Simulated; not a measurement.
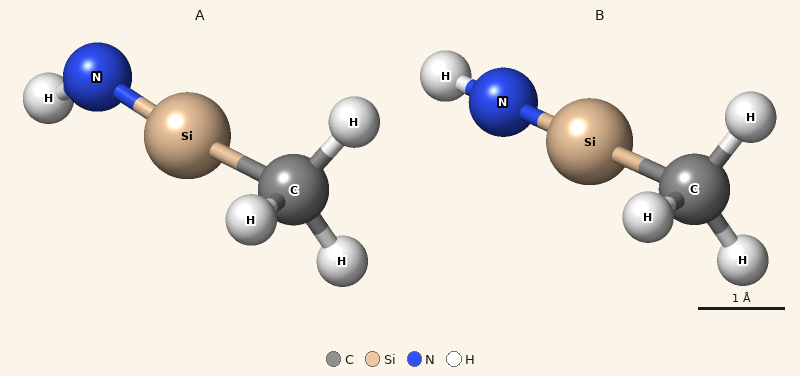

Two geometries of CH$_{4}$NSi (charge +1), drawn at one scale. One is the start of a relaxation, the other its converged end. A ball-and-stick model, seen from a free direction.

Computed with an electronic-structure code, RKS PBE0-D4/def2-TZVP. Set-up: force threshold 0.005 eV/Å; at most 200 steps.

> Which one is relaxed?

Structure B is the relaxed one. The N atom moves most after the best rigid fit: 0.31 Å. By element the largest moves are N 0.31 Å, H 0.27 Å, Si 0.07 Å, C 0.02 Å. Some distances before and after: N–Si 1.583 → 1.501 Å, C–Si 1.848 → 1.824 Å, H–N 1.015 → 1.003 Å, C–H 1.099 → 1.094 Å. Among the angles between lasting bonds that change: Si–N–H 138.6° → 179.9°, C–Si–N 174.0° → 179.9°, H–C–H 108.1° → 110.9°. After 7 accepted moves (8 points after the start) the energy has fallen by 25.9 kJ/mol. The largest force component goes from 2.5 to 0.0025 eV/Å. The line search rejected the trial step at point 4 of the run, counted from 0.

The PBE0-D4/def2-TZVP relaxation behind this (7 atoms in its input) took 22 s of wall time on 2 threads of Intel Xeon Platinum 8259CL. The command was `dft run in.yaml --threads 2 --pin off --events-out ev --progress --plain --max-ram 4352MiB`. The host was shared, and the program was a development build.
